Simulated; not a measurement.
# The potential step between two gates: 1T-PbSTe bilayer, AA

Two oppositely charged gates put a neutral stack in a displacement field D. The voltage between them is D/ε₀ times an electrical distance, shorter than the real one because the stack screens.

**Method.** Plane waves with PAW datasets (the program's set soft_2), PBE-D3(BJ); isolated slab, charged sheets 4.5 Å from the outer atoms behind model barriers, atoms held. Voltages count from the uncharged case.

| run | D/ε₀ (V/nm) | step in an electron's potential, upper less lower gate (eV) |
| --- | --- | --- |
| run 1 | −3.619 | −2.476 |
| run 2 | −1.810 | −1.238 |
| run 3 | 0.000 | 0.000 |
| run 4 | 1.810 | 1.238 |
| run 5 | 3.619 | 2.474 |
| run 6 | 5.428 | ? |

Q: Estimate the withheld value from the rows shown.

A least-squares line through the 5 rows shown has slope 0.6839 and intercept −0.0004; no row lies more than 0.001 eV off it. The size of the slope, 0.684 nm, is the electrical distance; the sheets are 1.946 nm apart, and screening reaches beyond the outer atoms. At 5.428 it gives 0.6839 × 5.428 + (−0.0004) = 3.712 eV, beyond the rows fitted. Rounding and scatter of the rows alone allow about ±0.001 eV there.

The run itself gives 3.710 eV: a miss of −0.002 eV, or 0.1 % of the value. Screening stays linear to within 1 % over this range.

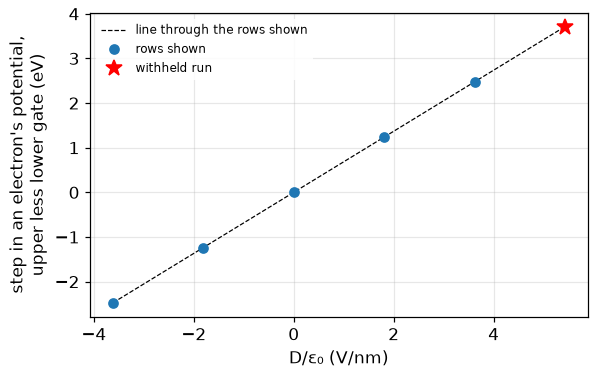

The fit and the withheld run.

**Limits.** The gates are model sheets, not atoms. Spin-orbit coupling is left out, which changes the bands of elements this heavy.

Measured cost of this study's runs, whether or not they are used above (PBE-D3(BJ), TePbS, 6 atoms, cutoff 420 eV), all on 4 threads of AMD EPYC 9R14 (Zen 4), shared host:

| run | k-mesh | runs | wall time |
| --- | --- | --- | --- |
| cell relaxation | 12×12×1 | 1 | 91 s |
| SCF, bands and DOS | 24×24×1 | 3 | 47 s each |
| SCF and bands | 24×24×1 | 3 | 45 to 46 s each |
